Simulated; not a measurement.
## AlH2O2F2: geometry relaxation (part 1 of 2)

AlH2O2F2, multiplicity 2, computed with UKS B3LYP-D4/def2-SVP.

The run did not end well. The input holds or restrains some coordinates. It belongs to a series of runs on one base structure; here: pulled along the bonds that form and break, towards end A.

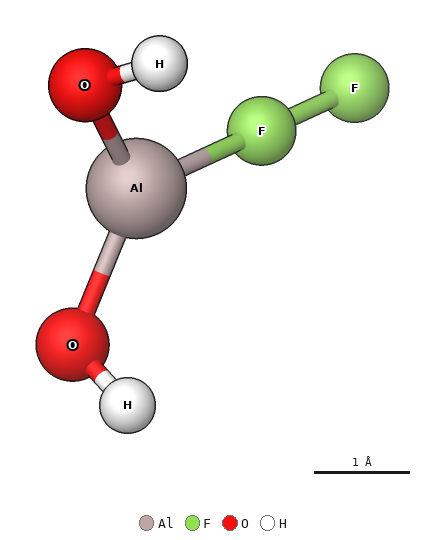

The structure as given in the input (ball-and-stick view, seen at a tilt). Sticks mark near contacts. Bond lengths as drawn: Al–F 1.94 Å, Al–O 1.78 Å, F–F 1.44 Å and H–O 1.01 Å.

**The input**
```yaml
crystal:
  periodic: [false, false, false]
  atoms:
    - { symbol: Al, position_ang: [0.0, 0.0, 0.0] }
    - { symbol: F, position_ang: [0.0, 0.0, 1.94] }
    - { symbol: O, position_ang: [1.5415, 0.0, -0.89] }
    - { symbol: H, position_ang: [1.8414, -0.9519, -1.0449] }
    - { symbol: O, position_ang: [-1.5415, 0.0, -0.89] }
    - { symbol: H, position_ang: [-2.0512, -0.8467, -0.6815] }
    - { symbol: F, position_ang: [0.0, 0.0, 3.38] }
magnetization:
  spin_polarized: true
  initial_magnetization: 1
basis:
  gaussian: { orbitals: def2-SVP }
hamiltonian:
  xc: b3lyp
  dispersion: d4
relax:
  f_tol: 0.15
  max_steps: 25
  restrain:
    - { distance: [1, 6], at: 2.34, k: 30.0 }
    - { distance: [0, 1], at: 1.69, k: 30.0 }
```

Machine: 2 threads of Arm Neoverse V1, 24 GiB of memory available, shared host.

Command:
```bash
dft run input.yaml --threads 2 --pin off --max-ram 3072MiB --backend cpu --events-out ev --progress --plain --runs-dir out
```

**Output**
```
The last accepted step is kept in [file] (removed where the run ends without a failure and the disk answers)
Engine: dft, aarch64-unknown-linux-gnu
Functional definition: B3LYP
  parameter a0 = 0.2
  parameter ax = 0.72
  parameter ac = 0.81
  exchange = (1 - a0 - ax)*slater_x + ax*b88_x + a0*exact_x
  correlation = (1 - ac)*vwn_rpa_c + ac*lyp_c
827 factors; integrals over basis functions are off by at most 4.0e-4 eV
mean field evaluation 1: about -16134.9403 eV, gradient 5.6e1 eV
mean field evaluation 2: about -16097.8756 eV, gradient 1.1e2 eV
mean field evaluation 4: about -16145.7697 eV, gradient 1.0e1 eV
mean field evaluation 8: about -16146.1240 eV, gradient 2.7e-1 eV
mean field evaluation 16: about -16146.1244 eV, gradient 7.5e-5 eV
mean field -16146.12443866 eV, -593.3591288847 hartree, gradient 7.4e-5 eV, S^2 0.754055; 0 other end points of the search recorded, 0 dependent functions left out
the calculation of the forces begins
reference -16146.12466250 eV, -593.3591371105 hartree; 25, 24 occupied and 59, 60 virtual orbitals, 827 factors
relax step   1: F+E_penalty+E_count = -16146.27769498 eV  Δ(F+E_penalty+E_count) = +0.000e0 eV  max|allowed force component| = 1.394e1 eV/Å  E_restraint = 13.08750000 eV  max|allowed force component, restraints' pulls added| = 4.844e1 eV/Å  Δτ_max = 0.0000 Å  (31 SCF iters, accepted)
  distance F 1 - F 6 = 1.4400 Å
  distance Al 0 - F 1 = 1.9400 Å
these checks for a lower state are left out or cut short: starts, cluster_reference, orbital_swaps, neighbouring_geometries, increment
828 factors; integrals over basis functions are off by at most 3.9e-4 eV
mean field -16148.99887680 eV, -593.4647625379 hartree, gradient 1.4e-5 eV, S^2 0.751508; 0 other end points of the search recorded, 0 dependent functions left out
[... from here on the field's lines of each further geometry are left out, up to the last ...]
relax step   2: F+E_penalty+E_count = -16149.15119263 eV  Δ(F+E_penalty+E_count) = -2.873e0 eV  max|allowed force component| = 4.018e0 eV/Å  E_restraint = 4.09100282 eV  max|allowed force component, restraints' pulls added| = 2.181e1 eV/Å  Δτ_max = 0.1935 Å  (44 SCF iters, accepted)
relax step   3: F+E_penalty+E_count = -16149.62596975 eV  Δ(F+E_penalty+E_count) = -4.748e-1 eV  max|allowed force component| = 1.558e0 eV/Å  E_restraint = 0.38693633 eV  max|allowed force component, restraints' pulls added| = 4.570e0 eV/Å  Δτ_max = 0.1948 Å  (64 SCF iters, accepted)
relax step   4: F+E_penalty+E_count = -16149.69230420 eV  Δ(F+E_penalty+E_count) = -6.633e-2 eV  max|allowed force component| = 9.380e-1 eV/Å  E_restraint = 0.01058072 eV  max|allowed force component, restraints' pulls added| = 9.001e-1 eV/Å  Δτ_max = 0.2000 Å  (112 SCF iters, accepted)
relax step   5: F+E_penalty+E_count = -16149.76942572 eV  Δ(F+E_penalty+E_count) = -7.712e-2 eV  max|allowed force component| = 8.457e-1 eV/Å  E_restraint = 0.11057058 eV  max|allowed force component, restraints' pulls added| = 2.619e0 eV/Å  Δτ_max = 0.1989 Å  (68 SCF iters, rejected (line search))
relax step   6: F+E_penalty+E_count = -16149.78674647 eV  Δ(F+E_penalty+E_count) = -9.444e-2 eV  max|allowed force component| = 6.239e-1 eV/Å  E_restraint = 0.00325521 eV  max|allowed force component, restraints' pulls added| = 5.864e-1 eV/Å  Δτ_max = 0.0994 Å  (57 SCF iters, accepted)
relax step   7: F+E_penalty+E_count = -16149.86648213 eV  Δ(F+E_penalty+E_count) = -7.974e-2 eV  max|allowed force component| = 4.021e-1 eV/Å  E_restraint = 0.00144986 eV  max|allowed force component, restraints' pulls added| = 3.732e-1 eV/Å  Δτ_max = 0.1000 Å  (63 SCF iters, accepted)
relax step   8: F+E_penalty+E_count = -16149.95512427 eV  Δ(F+E_penalty+E_count) = -8.864e-2 eV  max|allowed force component| = 3.050e-1 eV/Å  E_restraint = 0.00194743 eV  max|allowed force component, restraints' pulls added| = 2.442e-1 eV/Å  Δτ_max = 0.1500 Å  (102 SCF iters, accepted)
relax step   9: F+E_penalty+E_count = -16150.00240080 eV  Δ(F+E_penalty+E_count) = -4.728e-2 eV  max|allowed force component| = 3.556e-1 eV/Å  E_restraint = 0.00128119 eV  max|allowed force component, restraints' pulls added| = 1.835e-1 eV/Å  Δτ_max = 0.2000 Å  (103 SCF iters, accepted)
relax step  10: F+E_penalty+E_count = -16150.02776644 eV  Δ(F+E_penalty+E_count) = -2.537e-2 eV  max|allowed force component| = 3.021e-1 eV/Å  E_restraint = 0.00136222 eV  max|allowed force component, restraints' pulls added| = 1.372e-1 eV/Å  Δτ_max = 0.1998 Å  (105 SCF iters, accepted)
relax step  11: F+E_penalty+E_count = -16150.04594234 eV  Δ(F+E_penalty+E_count) = -1.818e-2 eV  max|allowed force component| = 3.962e-1 eV/Å  E_restraint = 0.01325366 eV  max|allowed force component, restraints' pulls added| = 9.956e-1 eV/Å  Δτ_max = 0.1963 Å  (66 SCF iters, accepted)
relax step  12: F+E_penalty+E_count = -16150.08969984 eV  Δ(F+E_penalty+E_count) = -4.376e-2 eV  max|allowed force component| = 3.055e-1 eV/Å  E_restraint = 0.00252519 eV  max|allowed force component, restraints' pulls added| = 5.845e-1 eV/Å  Δτ_max = 0.1999 Å  (67 SCF iters, accepted)
relax step  13: F+E_penalty+E_count = -16150.13423185 eV  Δ(F+E_penalty+E_count) = -4.453e-2 eV  max|allowed force component| = 5.530e-1 eV/Å  E_restraint = 0.00074509 eV  max|allowed force component, restraints' pulls added| = 5.530e-1 eV/Å  Δτ_max = 0.1922 Å  (66 SCF iters, accepted)
relax step  14: F+E_penalty+E_count = -16150.17953228 eV  Δ(F+E_penalty+E_count) = -4.530e-2 eV  max|allowed force component| = 8.624e-1 eV/Å  E_restraint = 0.00117313 eV  max|allowed force component, restraints' pulls added| = 8.624e-1 eV/Å  Δτ_max = 0.1955 Å  (51 SCF iters, accepted)
relax step  15: F+E_penalty+E_count = -16150.27755468 eV  Δ(F+E_penalty+E_count) = -9.802e-2 eV  max|allowed force component| = 6.015e-1 eV/Å  E_restraint = 0.00134960 eV  max|allowed force component, restraints' pulls added| = 4.436e-1 eV/Å  Δτ_max = 0.1946 Å  (85 SCF iters, accepted)
relax step  16: F+E_penalty+E_count = -16150.40756672 eV  Δ(F+E_penalty+E_count) = -1.300e-1 eV  max|allowed force component| = 9.370e-1 eV/Å  E_restraint = 0.00207047 eV  max|allowed force component, restraints' pulls added| = 9.708e-1 eV/Å  Δτ_max = 0.1980 Å  (64 SCF iters, accepted)
relax step  17: F+E_penalty+E_count = -16150.74329492 eV  Δ(F+E_penalty+E_count) = -3.357e-1 eV  max|allowed force component| = 1.640e0 eV/Å  E_restraint = 0.01459241 eV  max|allowed force component, restraints' pulls added| = 1.830e0 eV/Å  Δτ_max = 0.1945 Å  (97 SCF iters, accepted)
relax step  18: F+E_penalty+E_count = -16151.23544965 eV  Δ(F+E_penalty+E_count) = -4.922e-1 eV  max|allowed force component| = 2.745e0 eV/Å  E_restraint = 0.06486883 eV  max|allowed force component, restraints' pulls added| = 3.408e0 eV/Å  Δτ_max = 0.1987 Å  (66 SCF iters, accepted)
relax step  19: F+E_penalty+E_count = -16151.44371440 eV  Δ(F+E_penalty+E_count) = -2.083e-1 eV  max|allowed force component| = 1.287e0 eV/Å  E_restraint = 0.02381656 eV  max|allowed force component, restraints' pulls added| = 6.825e-1 eV/Å  Δτ_max = 0.1996 Å  (59 SCF iters, accepted)
relax step  20: F+E_penalty+E_count = -16151.52161448 eV  Δ(F+E_penalty+E_count) = -7.790e-2 eV  max|allowed force component| = 1.281e0 eV/Å  E_restraint = 0.03327950 eV  max|allowed force component, restraints' pulls added| = 1.107e0 eV/Å  Δτ_max = 0.0808 Å  (52 SCF iters, accepted)
relax step  21: F+E_penalty+E_count = -16151.60409580 eV  Δ(F+E_penalty+E_count) = -8.248e-2 eV  max|allowed force component| = 1.373e0 eV/Å  E_restraint = 0.03792232 eV  max|allowed force component, restraints' pulls added| = 1.251e0 eV/Å  Δτ_max = 0.1027 Å  (59 SCF iters, accepted)
relax step  22: F+E_penalty+E_count = -16151.71161966 eV  Δ(F+E_penalty+E_count) = -1.075e-1 eV  max|allowed force component| = 1.575e0 eV/Å  E_restraint = 0.05050154 eV  max|allowed force component, restraints' pulls added| = 5.648e-1 eV/Å  Δτ_max = 0.0735 Å  (57 SCF iters, accepted)
relax step  23: F+E_penalty+E_count = -16151.82701778 eV  Δ(F+E_penalty+E_count) = -1.154e-1 eV  max|allowed force component| = 1.891e0 eV/Å  E_restraint = 0.08303564 eV  max|allowed force component, restraints' pulls added| = 1.891e0 eV/Å  Δτ_max = 0.1952 Å  (54 SCF iters, accepted)
the calculation of the forces begins
reference -16151.80509603 eV, -593.5678891924 hartree; 25, 24 occupied and 59, 60 virtual orbitals, 827 factors
relax step  24: F+E_penalty+E_count = -16151.97747826 eV  Δ(F+E_penalty+E_count) = -1.505e-1 eV  max|allowed force component| = 1.684e0 eV/Å  E_restraint = 0.08964777 eV  max|allowed force component, restraints' pulls added| = 1.330e0 eV/Å  Δτ_max = 0.1941 Å  (48 SCF iters, accepted)
  distance F 1 - F 6 = 2.4123 Å
  distance Al 0 - F 1 = 1.6625 Å
these checks for a lower state are left out or cut short: starts, cluster_reference, orbital_swaps, neighbouring_geometries, increment
828 factors; integrals over basis functions are off by at most 3.6e-4 eV
mean field -16151.96001459 eV, -593.5735823445 hartree, gradient 6.6e-5 eV, S^2 0.755751; 0 other end points of the search recorded, 0 dependent functions left out
the calculation of the forces begins
reference -16151.96024223 eV, -593.5735907102 hartree; 25, 24 occupied and 59, 60 virtual orbitals, 828 factors
relax step  25: F+E_penalty+E_count = -16152.13295513 eV  Δ(F+E_penalty+E_count) = -1.555e-1 eV  max|allowed force component| = 1.783e0 eV/Å  E_restraint = 0.09459720 eV  max|allowed force component, restraints' pulls added| = 6.293e-1 eV/Å  Δτ_max = 0.1991 Å  (39 SCF iters, accepted)
  distance F 1 - F 6 = 2.4121 Å
  distance Al 0 - F 1 = 1.6567 Å
```

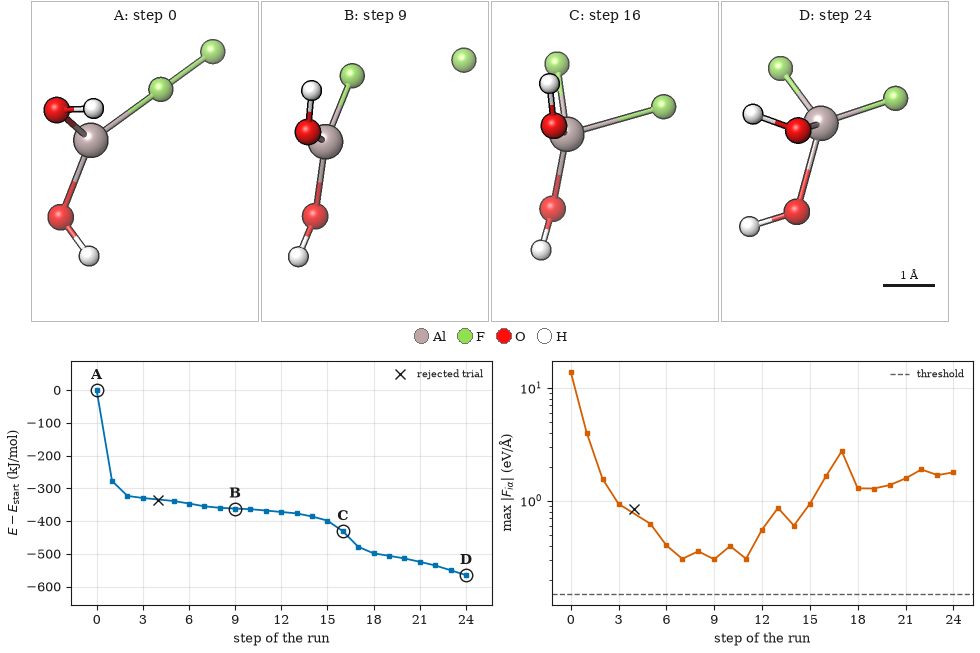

Frames of the restrained relaxation (ball-and-stick view, seen at a tilt) above the curves, on which the letters mark them (the first geometry is step 0 here and step 1 in the log).

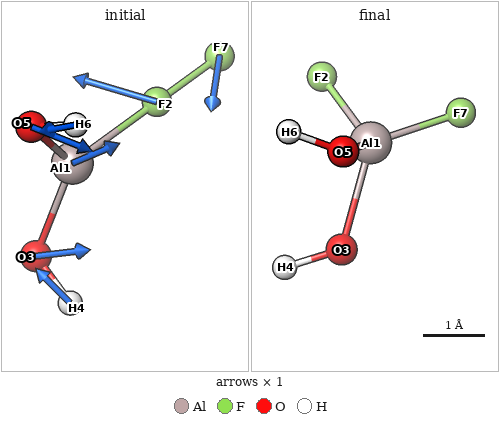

Before (left) and after (right) the restrained relaxation, at one scale (ball-and-stick view, seen at a tilt). The blue arrows give the displacements, at true length. The relaxation stopped without meeting its thresholds, so the last structure isn't shown to be converged. After 24 geometry steps the energy has fallen by 564.9 kJ/mol. Largest force component: 14 eV/Å at the start, 1.8 eV/Å at the end. The line search rejected the trial step at point 4 (counted from 0) and went back. F2 moves most after the best rigid fit: 1.50 Å. Largest moves by element: F 1.50 Å, O 1.10 Å, Al 0.92 Å, H 0.83 Å. Among the contacts that change: Al1–F7 3.380 → 1.620 Å, F2–F7 1.440 → 2.412 Å, Al1–F2 1.940 → 1.657 Å, Al1–O3 1.780 → 1.815 Å. New bonds form: Al1–F7 (3.38 → 1.62 Å). Among the angles that change: O3–Al1–O5 120.0° → 80.4°, Al1–O3–H4 109.5° → 122.5°, Al1–O5–H6 109.5° → 118.7°. (Atoms are counted from 1 in the order of the input.)

Timing: the B3LYP-D4/def2-SVP relaxation behind this (7 atoms in its input) lasted 97 s of wall time on 2 threads of Arm Neoverse V1. The machine was shared, and the program was a development build.
